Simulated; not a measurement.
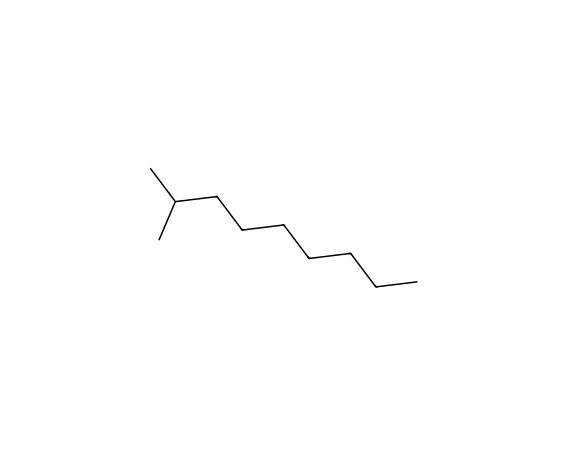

The drawing above gives the connectivity. Computed geometry: PBE0-D4/def2-TZVP optimisation. No frequency run is at hand to confirm it as a minimum.

What does the molecule look like in three dimensions?

The molecule is C10H22. As SMILES it reads `CCCCCCCC(C)C`. It has no ring.

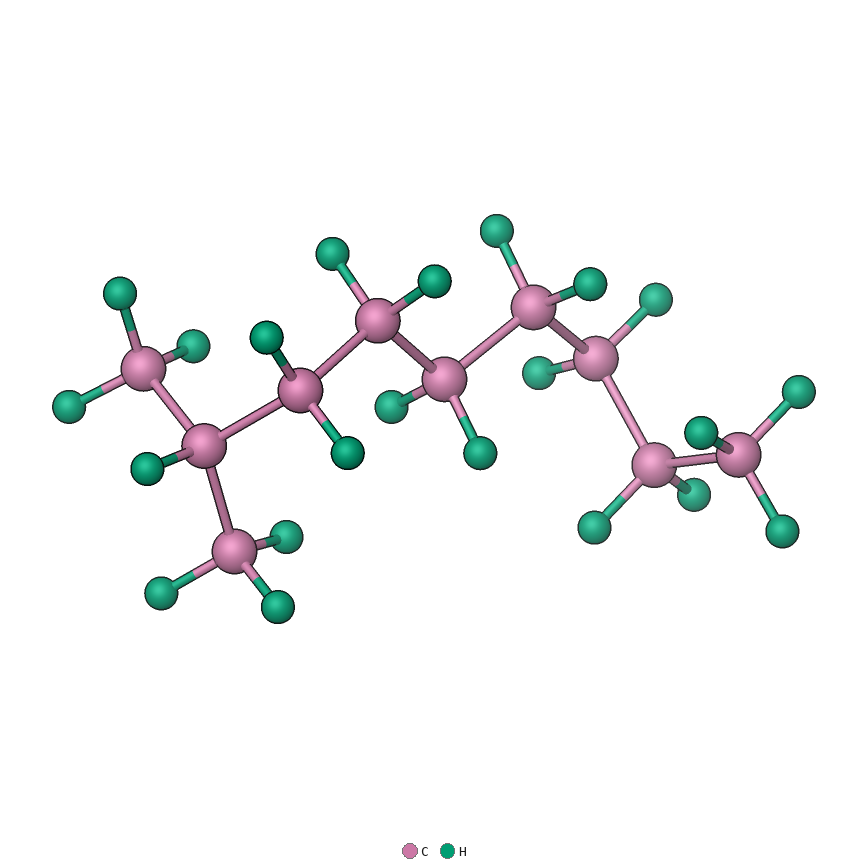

Timing: the PBE0-D4/def2-TZVP relaxation behind this (32 atoms in its input) took 66 s (wall time) on one NVIDIA H100 GPU, with 5 threads of AMD EPYC 7R13. The host and GPU were shared, and the program was a development build.
